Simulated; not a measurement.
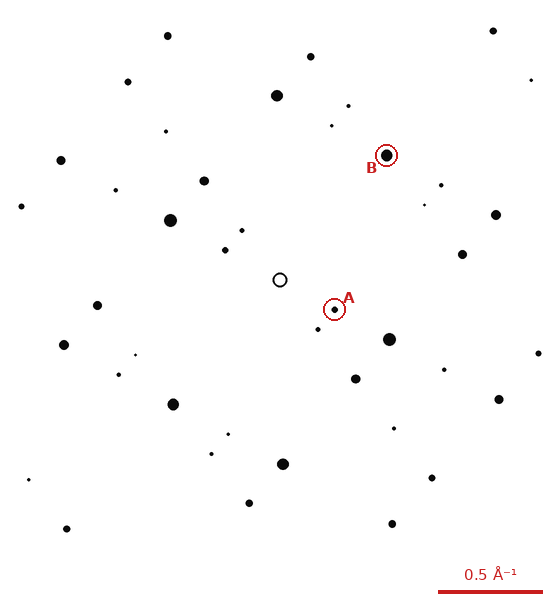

Kinematic zone-axis pattern, calculated for 120 keV electrons with B = 0.8 Å². Two individuals of a reflection twin are superposed (a geometric construction: whether this twin forms is not tested; the second individual is smaller and so fainter). Crystal: AcTlO₂, space group R-3m (No. 166), a = 3.899 Å, c = 19.369 Å (hexagonal axes), zone axis [101]. Structure: the end point of a relaxation at fixed volume with DFT PBE, scalar-relativistic, plane waves, PAW; the starting structure was generated, so it need not be a known form of this composition.

```
atom  site  symmetry       x       y       z
  Tl    3b       -3m  0.3333  0.6667  0.1667
  Ac    3a       -3m  0.0000  0.0000  0.0000
   O    6c        3m  0.0000  0.0000  0.2720
```

In the first individual spot A is -1 1 1 and spot B is -2 -1 2.

### On which plane is the crystal twinned?

(21-2). The spot positions of the combined pattern are mirror-symmetric about the row through 2 1 -2 (d = 1.265 Å), which both individuals share, while a single individual has only symmetry 2 without that mirror line. Friedel's law adds a mirror line at right angles, along which no low-index reflection lies.

### Which other reflections coincide?

Within the frame only the reflections of the common row coincide.

A run of the PBE fixed-volume relaxation behind this (4 atoms in its input) needed 16 s on 2 threads of Arm Neoverse V2, with a peak memory of 0.67 GiB. Launch command: `dft run input.yaml --threads 2 --pin off --max-ram 3072MiB --backend cpu --events-out ev --progress --plain --runs-dir out`. The host was shared, and the program was a development build.
